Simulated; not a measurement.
# Si3Pb: one candidate structure

Where does Si3Pb go from the start given, Li3N type (P6/mmm, No. 191)?

Computed with an electronic-structure code (DFT PBE, scalar-relativistic, plane waves, PAW, unless a step's input says otherwise).

### Step 1. The system as given

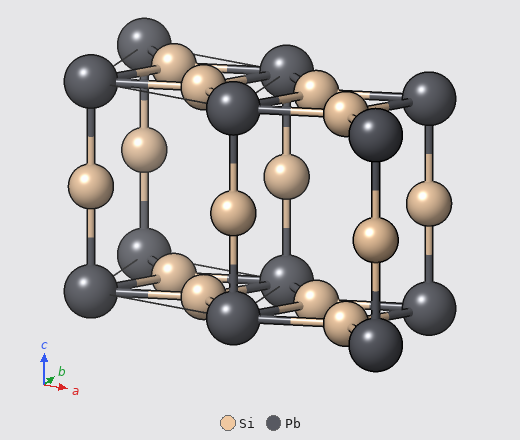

Start, viewed slightly off an axis; silicon light orange, lead dark grey. 2×1×1 cells are drawn. Atoms on the faces are drawn again on the opposite ones.

Structure file:

```cif
data_structure
_symmetry_space_group_name_H-M 'P 1'
_symmetry_Int_Tables_number 1
_cell_length_a 4.4222
_cell_length_b 4.4222
_cell_length_c 4.6672
_cell_angle_alpha 90.000
_cell_angle_beta 90.000
_cell_angle_gamma 120.000
_cell_volume 79.04
loop_
_atom_site_label
_atom_site_type_symbol
_atom_site_fract_x
_atom_site_fract_y
_atom_site_fract_z
_atom_site_occupancy
Si1 Si 0.00000 0.00000 0.50000 1
Si2 Si 0.33333 0.66667 0.00000 1
Si3 Si 0.66667 0.33333 0.00000 1
Pb1 Pb 0.00000 0.00000 0.00000 1
```

### Step 2. Probe: one point at the start

The input, input.yaml:

```yaml
crystal:
  lattice:
    - [4.4222027282, 0.0, 0.0]
    - [-2.2111013641, 3.8297399034, 0.0]
    - [0.0, 0.0, 4.6671760829]
  atoms:
    - { symbol: Si, position: [0.0, 0.0, 0.5] }
    - { symbol: Si, position: [0.3333333333, 0.6666666667, 0.0] }
    - { symbol: Si, position: [0.6666666667, 0.3333333333, 0.0] }
    - { symbol: Pb, position: [0.0, 0.0, 0.0] }
basis:
  ecutwfc: 420
kpoints:
  mp_grid: { grid: [6, 6, 4] }
hamiltonian:
  xc: pbe
scf:
  occupations: { method: gaussian, width: 0.1 }
  lower_state_search: "off"
output:
  forces: true
  stress: true
  eigenvalues: true
```

The run is started by

```sh
dft run input.yaml --threads 1 --pin off --max-ram 2560MiB --backend cpu --events-out ev --progress --plain --runs-dir out
```

The log of the run (excerpt; [...] marks lines left out):

```text
[...]
SCF converged after 7 iterations
Free energy (F): -13804.589187 eV
[...]
E sigma→0 (E₀):  -13804.584306 eV
Entropy (-TS):   -0.009762 eV (-2.441 meV/atom)
Fermi energy:    9.664067 eV
[...]
--- Forces (eV/Å), atoms counted from 1 ---
  atom   1  Si    -0.00000000    -0.00000000     0.00000000
  atom   2  Si     0.00000000     0.00000000     0.00000000
  atom   3  Si    -0.00000000    -0.00000000     0.00000000
  atom   4  Pb     0.00000000     0.00000000     0.00000000
[...]
--- Stress (GPa, compression-positive) ---
       32.928306       0.000000       0.000000
       -0.000000      32.928306       0.000000
        0.000000       0.000000      47.066460
  P = ⅓ Tr σ = 37.6410 GPa (376.410 kbar)
--- Band table (eV; the first three rows and the last of 21) ---
  k-point 0: bands = ["-9.0631", "-8.6690", "-8.6690", "-8.4303", "-8.4303", "-5.1211", "3.7545", "3.7997", "5.6227", "5.6227", "6.6494", "6.9025", "6.9025", "6.9432", "10.4635", "11.9020", "11.9020"]
[...]
```

Wall time 1.7 s (1 thread of Arm Neoverse V2, shared host); peak memory 0.32 GiB.

Read-out: pressure 37.6 GPa, largest force 0.00 eV/Å, gap on this mesh none (metal). Stress or forces are large, so a loose relaxation on a coarse mesh comes first.

### Step 3. Rough relaxation on the coarse mesh

input.yaml: that of step 2 with these lines changed.

```diff
@@ -23 +23,6 @@
   eigenvalues: true
+relax:
+  adjacent_minimum: "off"
+  f_tol: 0.04
+  max_steps: 70
+  cell: { stress_tol: 0.4 }
```

The run is started by

```sh
dft run input.yaml --threads 1 --pin off --max-ram 2560MiB --backend cpu --events-out ev --progress --plain --runs-dir out
```

The log of the run:

```text
Warning: RAYON_NUM_THREADS=1 ignored (pool sized by the plan → 1); use --threads N
Engine: dft, aarch64-unknown-linux-gnu
Pseudopotentials: kind: paw
Pseudopotential: Si, paw, valence charge 4, recommended cutoff 420 eV (normal), Si.paw
Pseudopotential: Pb, paw, valence charge 14, recommended cutoff 420 eV (normal), Pb.paw
Functional definition: PBE
  parameter kappa = 0.804
  parameter beta = 0.06672455060314922
  exchange = pbe_x(kappa = kappa, mu = beta*pi^2/3)
  correlation = pbe_c(beta = beta)
Crystal: 4 atoms, lattice volume = 79.043 Å³
Basis set: ecut = 420 eV, 1545 PW (Γ), exchange–correlation on 60×60×64 points (8 copies of the dense FFT grid, shifted against one another)
Bands: 17, of which v1, the nominal top of the filled ones, is band 13 counted from 1 (12 counted from 0)
Symmetry: 24 space group operations
Space group: P6/mmm (ITA 191), of the structure as read, at distance tolerance 4.3e-5 Å
k-points: 21 of 144
Non-local potential: Si, projectors of the file, l = 0: 2, l = 1: 2, l = 2: 2
Non-local potential: Pb, projectors of the file, l = 0: 2, l = 1: 2, l = 2: 2, l = 3: 2
PAW form: soft (Blöchl's): semilocal exchange-correlation on the pseudo side does not see the compensation charge
PAW one-centre angular grid: Si, 110 points (default); XC on 64 Gauss nodes
PAW one-centre angular grid: Pb, 590 points (default); XC on 64 Gauss nodes
Initial density: superposition of atomic densities (neutral atoms: chi_scale 0, normalization atom), corrected by the library's trained network
Initial wavefunctions: pseudopotential atomic-orbital guess
Functional: x = pbe(κ = 0.804, μ = 0.2195149727645171), c = pbe(β = 0.06672455060314922)
SCF iter   1: F=—  HF=-13804.609835 eV  |F-HF|=—  |Δ(HF+E_count)|=         —  Δρ=5.93e-3  dr2=9.65e-2  ethr=1.77e-3  ⟨swp⟩=7.7  Hψ=2427  notcnv=0
preconditioner: auto → Kerker (q_TF=auto, 2.267 Å⁻¹)  [metal: Δε(μ)=0.027 eV  Ē_g=12.304 eV  σ=0.100 eV  W_gap=0.15  n_scr=20 (ndim 8)  ℏωp=21.3 eV  f_vac=0.000  D(μ)=1.62/eV (n_scr^D=8)]
SCF iter   2: F=—  HF=-13804.593079 eV  |F-HF|=—  |Δ(HF+E_count)|=   1.68e-2  Δρ=2.68e-3  dr2=1.91e-2  ethr=3.71e-4  ⟨swp⟩=1.1  Hψ=527  notcnv=0
SCF iter   3: F=—  HF=-13804.589243 eV  |F-HF|=—  |Δ(HF+E_count)|=   3.84e-3  Δρ=5.94e-4  dr2=5.88e-4  ethr=7.34e-5  ⟨swp⟩=2.2  Hψ=446  notcnv=0
SCF iter   4: F=—  HF=-13804.589137 eV  |F-HF|=—  |Δ(HF+E_count)|=   1.05e-4  Δρ=1.48e-4  dr2=5.25e-5  ethr=2.26e-6  ⟨swp⟩=2.3  Hψ=527  notcnv=0
SCF iter   5: F=—  HF=-13804.589186 eV  |F-HF|=—  |Δ(HF+E_count)|=   4.89e-5  Δρ=5.30e-5  dr2=3.74e-6  ethr=2.02e-7  ⟨swp⟩=2.4  Hψ=513  notcnv=0
SCF iter   6: F=—  HF=-13804.589187 eV  |F-HF|=—  |Δ(HF+E_count)|=   9.76e-7  Δρ=1.35e-5  dr2=1.90e-7  ethr=1.44e-8  ⟨swp⟩=2.1  Hψ=502  notcnv=0
SCF iter   7: F=-13804.589187 eV  HF=-13804.589187 eV  |F-HF|=5.01e-9  |Δ(HF+E_count)|=   1.65e-7  Δρ=2.35e-6  dr2=4.86e-9  ethr=3.85e-10  ⟨swp⟩=7.5  Hψ=1804  notcnv=0
SCF 1 converged in 7 iterations: F = -13804.589187 eV  dr2 = 4.86e-9
relax step   1: F+E_penalty+E_count = -13804.58918717 eV  Δ(F+E_penalty+E_count) = +0.000e0 eV  max|allowed force component| = 1.446e-16 eV/Å  Δτ_max = 0.0000 Å  P = +37.641 GPa  Ω = 79.043 Å³  (7 SCF iters, dr2 threshold 1.00e-7 eV, accepted)
Crystal: 4 atoms, lattice volume = 88.564 Å³
Basis set: ecut = 420 eV, 1739 PW (Γ), exchange–correlation on 60×60×64 points (8 copies of the dense FFT grid, shifted against one another)
Initial density: handed on by an earlier stage of this run
Initial wavefunctions: those handed on with the density
iter 1 solved again at ethr=1.88e-4 eV; its pass at ethr=3.10e-3 eV (dr2=4.89e-2 eV) is discarded
SCF iter   1: F=—  HF=-13806.361080 eV  |F-HF|=—  |Δ(HF+E_count)|=         —  Δρ=5.61e-3  dr2=5.03e-2  ethr=1.88e-4  ⟨swp⟩=1.1  Hψ=2781  notcnv=0
preconditioner: auto → Kerker (q_TF=auto, 2.224 Å⁻¹)  [metal: Δε(μ)=0.083 eV  Ē_g=11.847 eV  σ=0.100 eV  W_gap=0.38  n_scr=20 (ndim 8)  ℏωp=20.1 eV  f_vac=0.000  D(μ)=2.30/eV (n_scr^D=20)]
SCF iter   2: F=—  HF=-13806.349223 eV  |F-HF|=—  |Δ(HF+E_count)|=   1.19e-2  Δρ=3.26e-3  dr2=1.32e-2  ethr=1.88e-4  ⟨swp⟩=1.2  Hψ=362  notcnv=0
SCF iter   3: F=—  HF=-13806.345327 eV  |F-HF|=—  |Δ(HF+E_count)|=   3.90e-3  Δρ=5.06e-4  dr2=2.39e-4  ethr=5.09e-5  ⟨swp⟩=2.5  Hψ=589  notcnv=0
SCF iter   4: F=—  HF=-13806.345383 eV  |F-HF|=—  |Δ(HF+E_count)|=   5.60e-5  Δρ=9.92e-5  dr2=2.05e-5  ethr=9.17e-7  ⟨swp⟩=2.4  Hψ=572  notcnv=0
SCF iter   5: F=—  HF=-13806.345383 eV  |F-HF|=—  |Δ(HF+E_count)|=   1.29e-7  Δρ=4.35e-5  dr2=5.79e-6  ethr=7.88e-8  ⟨swp⟩=2.1  Hψ=528  notcnv=0
SCF iter   6: F=-13806.345383 eV  HF=-13806.345383 eV  |F-HF|=7.13e-8  |Δ(HF+E_count)|=   8.08e-8  Δρ=1.31e-5  dr2=2.75e-7  ethr=1.54e-9  ⟨swp⟩=6.0  Hψ=2030  notcnv=0
SCF 2 converged in 6 iterations: F = -13806.345383 eV  dr2 = 2.75e-7
relax step   2: F+E_penalty+E_count = -13806.34538274 eV  Δ(F+E_penalty+E_count) = -1.756e0 eV  max|allowed force component| = 7.401e-17 eV/Å  Δτ_max = 0.0000 Å  P = +21.066 GPa  Ω = 88.564 Å³  energy of the carried Pulay correction = -1.556e-3 eV  (6 SCF iters, dr2 threshold 4.00e-7 eV, accepted)
Crystal: 4 atoms, lattice volume = 99.059 Å³
Basis set: ecut = 420 eV, 1907 PW (Γ), exchange–correlation on 60×60×64 points (8 copies of the dense FFT grid, shifted against one another)
iter 1 solved again at ethr=9.95e-5 eV; its pass at ethr=3.10e-3 eV (dr2=2.59e-2 eV) is discarded
SCF iter   1: F=—  HF=-13807.376799 eV  |F-HF|=—  |Δ(HF+E_count)|=         —  Δρ=4.26e-3  dr2=2.68e-2  ethr=9.95e-5  ⟨swp⟩=1.2  Hψ=2807  notcnv=0
preconditioner: auto → Kerker (q_TF=auto, 2.183 Å⁻¹)  [metal: Δε(μ)=0.025 eV  Ē_g=11.421 eV  σ=0.100 eV  W_gap=0.14  n_scr=20 (ndim 8)  ℏωp=19.0 eV  f_vac=0.000  D(μ)=3.85/eV (n_scr^D=22)]
SCF iter   2: F=—  HF=-13807.369626 eV  |F-HF|=—  |Δ(HF+E_count)|=   7.17e-3  Δρ=2.59e-3  dr2=8.73e-3  ethr=9.95e-5  ⟨swp⟩=1.2  Hψ=392  notcnv=0
SCF iter   3: F=—  HF=-13807.366887 eV  |F-HF|=—  |Δ(HF+E_count)|=   2.74e-3  Δρ=2.65e-4  dr2=6.35e-5  ethr=3.36e-5  ⟨swp⟩=2.2  Hψ=548  notcnv=0
SCF iter   4: F=—  HF=-13807.366963 eV  |F-HF|=—  |Δ(HF+E_count)|=   7.61e-5  Δρ=7.06e-5  dr2=1.15e-5  ethr=2.44e-7  ⟨swp⟩=2.2  Hψ=618  notcnv=0
SCF iter   5: F=—  HF=-13807.366963 eV  |F-HF|=—  |Δ(HF+E_count)|=   4.76e-7  Δρ=2.73e-5  dr2=1.16e-6  ethr=4.43e-8  ⟨swp⟩=1.3  Hψ=375  notcnv=0
SCF iter   6: F=-13807.366963 eV  HF=-13807.366963 eV  |F-HF|=1.79e-8  |Δ(HF+E_count)|=   2.06e-7  Δρ=8.04e-6  dr2=1.88e-7  ethr=1.54e-9  ⟨swp⟩=7.1  Hψ=1883  notcnv=0
SCF 3 converged in 6 iterations: F = -13807.366963 eV  dr2 = 1.88e-7
relax step   3: F+E_penalty+E_count = -13807.36696301 eV  Δ(F+E_penalty+E_count) = -1.022e0 eV  max|allowed force component| = 9.252e-17 eV/Å  Δτ_max = 0.0000 Å  P = +10.360 GPa  Ω = 99.059 Å³  energy of the carried Pulay correction = -3.079e-3 eV  (6 SCF iters, dr2 threshold 4.00e-7 eV, accepted)
[... 12 lines left out ...]
relax step   4: F+E_penalty+E_count = -13807.87100041 eV  Δ(F+E_penalty+E_count) = -5.040e-1 eV  max|allowed force component| = 7.401e-17 eV/Å  Δτ_max = 0.0000 Å  P = +3.273 GPa  Ω = 111.283 Å³  energy of the carried Pulay correction = -4.644e-3 eV  (7 SCF iters, dr2 threshold 4.00e-7 eV, accepted)
[... 11 lines left out ...]
relax step   5: F+E_penalty+E_count = -13807.95237070 eV  Δ(F+E_penalty+E_count) = -8.137e-2 eV  max|allowed force component| = 3.701e-17 eV/Å  Δτ_max = 0.0000 Å  P = -0.558 GPa  Ω = 121.627 Å³  energy of the carried Pulay correction = -5.826e-3 eV  (6 SCF iters, dr2 threshold 4.00e-7 eV, accepted)
[... 9 lines left out ...]
relax step   6: F+E_penalty+E_count = -13807.95573238 eV  Δ(F+E_penalty+E_count) = -3.362e-3 eV  max|allowed force component| = 4.048e-17 eV/Å  Δτ_max = 0.0000 Å  P = -0.003 GPa  Ω = 119.848 Å³  energy of the carried Pulay correction = -5.632e-3 eV  (4 SCF iters, dr2 threshold 4.00e-7 eV, accepted)
[... 12 lines left out ...]
relax step   7: F+E_penalty+E_count = -13807.99262874 eV  Δ(F+E_penalty+E_count) = -3.690e-2 eV  max|allowed force component| = 3.585e-17 eV/Å  Δτ_max = 0.0000 Å  P = +0.423 GPa  Ω = 119.848 Å³  stress off target by 6.34e-1 GPa  SCF on the basis re-selected at this cell (its energy is not comparable with the rows above)  (7 SCF iters)
[... 11 lines left out ...]
relax step   8: F+E_penalty+E_count = -13807.99464794 eV  Δ(F+E_penalty+E_count) = -2.019e-3 eV  max|allowed force component| = 7.748e-17 eV/Å  Δτ_max = 0.0000 Å  P = +0.047 GPa  Ω = 121.159 Å³  energy of the carried Pulay correction = -1.221e-4 eV  (4 SCF iters, dr2 threshold 4.00e-7 eV, accepted)
iter 1 solved again at ethr=3.67e-7 eV; its pass at ethr=3.10e-3 eV (dr2=9.54e-5 eV) is discarded
SCF iter   1: F=—  HF=-13807.994785 eV  |F-HF|=—  |Δ(HF+E_count)|=         —  Δρ=1.47e-5  dr2=3.64e-7  ethr=3.67e-7  ⟨swp⟩=3.0  Hψ=3216  notcnv=0
preconditioner: auto → Kerker (q_TF=auto, 2.111 Å⁻¹)  [metal: Δε(μ)=0.035 eV  Ē_g=10.558 eV  σ=0.100 eV  W_gap=0.19  n_scr=20 (ndim 8)  ℏωp=17.2 eV  f_vac=0.000  D(μ)=4.36/eV (n_scr^D=28)]
SCF iter   2: F=—  HF=-13807.994777 eV  |F-HF|=—  |Δ(HF+E_count)|=   7.81e-6  Δρ=8.79e-6  dr2=1.82e-7  ethr=1.40e-9  ⟨swp⟩=2.3  Hψ=593  notcnv=0
SCF iter   3: F=—  HF=-13807.994778 eV  |F-HF|=—  |Δ(HF+E_count)|=   7.42e-7  Δρ=2.78e-6  dr2=3.20e-8  ethr=7.02e-10  ⟨swp⟩=2.3  Hψ=504  notcnv=0
SCF iter   4: F=-13807.994778 eV  HF=-13807.994778 eV  |F-HF|=1.50e-8  |Δ(HF+E_count)|=   2.46e-8  Δρ=1.36e-6  dr2=2.07e-9  ethr=9.85e-12  ⟨swp⟩=4.2  Hψ=1652  notcnv=0
SCF 9 converged in 4 iterations: F = -13807.994778 eV  dr2 = 2.07e-9
relax step   9: F+E_penalty+E_count = -13807.99477775 eV  Δ(F+E_penalty+E_count) = -1.298e-4 eV  max|allowed force component| = 8.327e-17 eV/Å  Δτ_max = 0.0000 Å  P = +0.047 GPa  Ω = 121.159 Å³  stress off target by 7.89e-2 GPa  SCF on the basis re-selected at this cell (its energy is not comparable with the rows above)  (4 SCF iters)
basis re-selected at this cell: Δ(F+E_penalty+E_count) = -1.298e-4 eV, ΔP = +0.000 GPa vs the last step (what re-selecting the basis moved, of the pressure what is left beyond the Pulay correction that the steps carried, after the strain that the cell walked since its last selection, with what the two solves' SCF thresholds leave and, on support functions, any second-order correction that the steps lacked; it is no measure of the basis error at this ecutwfc). This SCF's stress stands 7.89e-2 GPa from its target on what of the cell is left free (relax.cell.stress_tol is 4.00e-1 GPa) and its largest allowed force component is 8.33e-17 eV/Å (relax.f_tol is 4.00e-2 eV/Å): within both
SCF converged after 4 iterations
Free energy (F): -13807.994778 eV
Harris-Foulkes:  -13807.994778 eV  (|F-HF|=1.50e-8)
Internal energy: -13807.972983 eV  (E = F + TS)
E sigma→0 (E₀):  -13807.983881 eV
Entropy (-TS):   -0.021794 eV (-5.449 meV/atom)
Fermi energy:    4.873766 eV
--- Per-component energies (eV) ---
  E_band       = -116.054718
  E_kinetic    = 398.502731
  E_local      = -1841.644695  (includes V_loc(G=0)·N_el)
  E_nonlocal   = 428.982096
  E_hartree    = 753.033185
  E_xc         = -380.190288
  E_vxc        = -264.272356  (∫ρ·V_xc dr)
  E_paw        = -11943.608230  (= ΣΔE_a)
  E_vpaw       = -343.689938  (= ΣTr[D̂ρ^β])
  E_aug_tail   = 0.000071  (compensation charges beyond the density's cutoff)
  E_ewald      = -1223.047853
  E_smearing   = -0.021794  (= −TS)
  E_closure    = 0.000000  (closes the sum)
  Σ components = -13807.994778   (vs F -13807.994778, Δ=0.00e0)
--- Forces (eV/Å), atoms counted from 1 ---
  atom   1  Si    -0.00000000     0.00000000     0.00000000
  atom   2  Si    -0.00000000     0.00000000     0.00000000
  atom   3  Si    -0.00000000    -0.00000000     0.00000000
  atom   4  Pb     0.00000000     0.00000000     0.00000000
  max |Σ_I F_I| component: 9.25e-18 eV/Å
--- Stress (GPa, compression-positive) ---
        0.030882       0.000000       0.000000
       -0.000000       0.030882       0.000000
        0.000000       0.000000       0.078939
  P = ⅓ Tr σ = 0.0469 GPa (0.469 kbar)
--- Band table (eV; the first three rows and the last of 21) ---
  k-point 0: bands = ["-12.1125", "-12.0651", "-12.0651", "-11.9517", "-11.9517", "-6.6193", "-1.5238", "0.8098", "0.9672", "1.0185", "2.5043", "2.5043", "2.9737", "2.9737", "5.4949", "6.3376", "6.3376"]
  k-point 1: bands = ["-12.1052", "-12.0651", "-12.0651", "-11.9523", "-11.9523", "-6.5110", "-2.1847", "0.1899", "0.8261", "2.6398", "2.6398", "2.9357", "2.9970", "2.9970", "5.3899", "5.8834", "5.8834"]
  k-point 2: bands = ["-12.0979", "-12.0650", "-12.0650", "-11.9528", "-11.9528", "-6.3857", "-2.7407", "0.1188", "0.8427", "2.8014", "2.8014", "3.0209", "3.0209", "3.6944", "5.4609", "5.4609", "6.9055"]
  k-point 20: bands = ["-12.0748", "-12.0585", "-12.0585", "-11.9566", "-11.9566", "-4.6513", "-3.0062", "-3.0062", "-2.3948", "3.2600", "3.2600", "4.2049", "4.9050", "4.9050", "6.8215", "6.8215", "7.3715"]
--- Relaxed structure (7 steps of the walk, 7 accepted, 2 SCFs on fresh bases) ---
  F+E_penalty+E_count = -13807.99477775 eV   max|allowed force component| = 8.327e-17 eV/Å   (the final SCF, on the basis selected at the relaxed cell)
  cell:  # Å, volume = 121.1594 Å³
    - [5.020137310897845, -8.599645060179992e-34, 0.0]
    - [-2.5100686554489227, 4.347566441723632, 0.0]
    - [0.0, 0.0, 5.55130620498806]
  atoms:
    - { symbol: Si, position: [1.5317183533010252e-34, 7.202821809163882e-35, 0.49999999999999994] }
    - { symbol: Si, position: [0.33333333333333337, 0.6666666666666669, 0.0] }
    - { symbol: Si, position: [0.6666666666666667, 0.3333333333333333, 0.0] }
    - { symbol: Pb, position: [4.500025970891081e-35, 9.612493105320526e-35, 0.0] }
```

It took 22 s on 1 thread of Arm Neoverse V2, shared host; peak memory 0.38 GiB.

The steps of the relaxation:

```
step  energy from step 1 (eV/cell)  largest force component (eV/Å)  pressure (GPa)  volume (Å³)
   1                        0.0000                          0.0000           37.64        79.04
   2                       -1.7562                          0.0000           21.07        88.56
   3                       -2.7778                          0.0000           10.36        99.06
   4                       -3.2818                          0.0000            3.27       111.28
   5                       -3.3632                          0.0000           -0.56       121.63
   6                       -3.3665                          0.0000            0.00       119.85
   7                       -3.4034                          0.0000            0.42       119.85
   8                       -3.4055                          0.0000            0.05       121.16
   9                       -3.4056                          0.0000            0.05       121.16
```

Step 1 is the start. Steps 7, 9 each repeat the geometry before them on a plane-wave basis chosen anew, so the energy can jump there without any move.

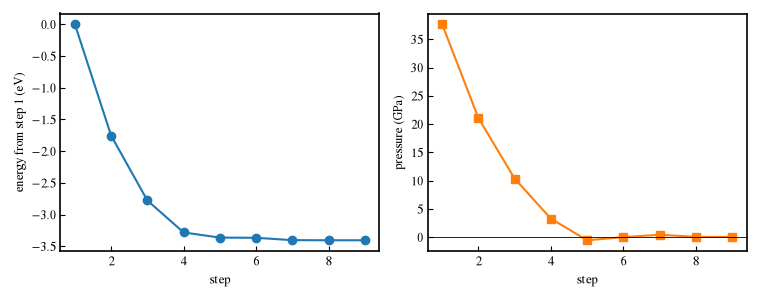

Energy and pressure along the relaxation.

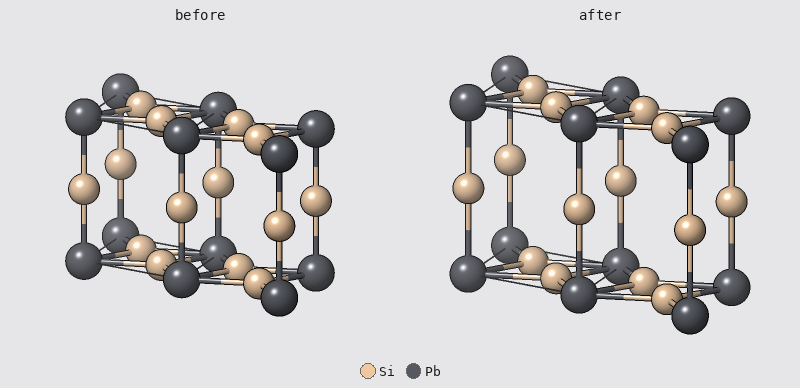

The structure before (left) and after (right) the relaxation, drawn at the same scale.

|  | before | after | change |
| --- | --- | --- | --- |
| a (Å) | 4.422 | 5.020 | +13.5 % |
| b (Å) | 4.422 | 5.020 | +13.5 % |
| c (Å) | 4.667 | 5.551 | +18.9 % |
| volume (Å³/atom) | 19.76 | 30.29 | +53.3 % |
| shortest distance (Å) | 2.334 | 2.776 | +18.9 % |
| space group (0.01 Å) | P6/mmm | P6/mmm | same |

Forces and stress were held to the start's 24 operations: a distortion of lower symmetry was not tested.

(Continued in part 2 of 3.)
